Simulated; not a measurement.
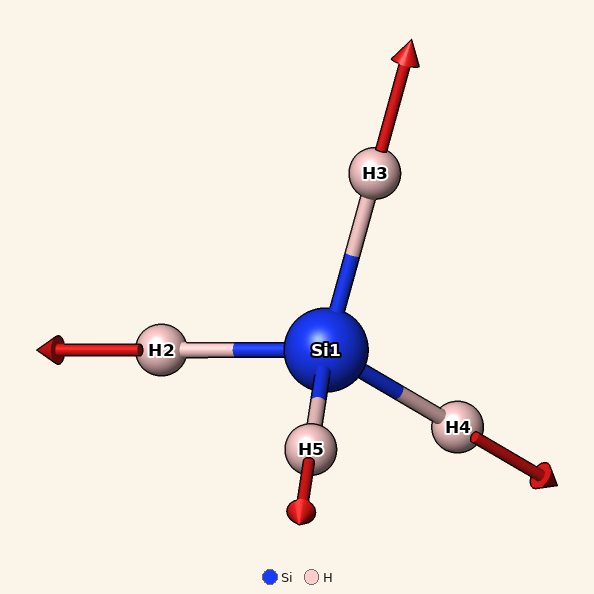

The arrows show one normal mode. Harmonic vibrations computed with RKS PBE0-D4/def2-TZVP at a stationary point of the same level.

Q: Describe the motion.

A: Mostly in-phase stretching of 4 Si–H bonds.

Q: At what wavenumber does it lie?

A: 2235 cm⁻¹; it is mode 6 of 9 counted from the lowest.

Timing: the PBE0-D4/def2-TZVP vibrational analysis behind this (5 atoms in its input) took 3 s on 4 threads of Arm Neoverse V1. The host was shared, so the time is rough. The program was a development build.
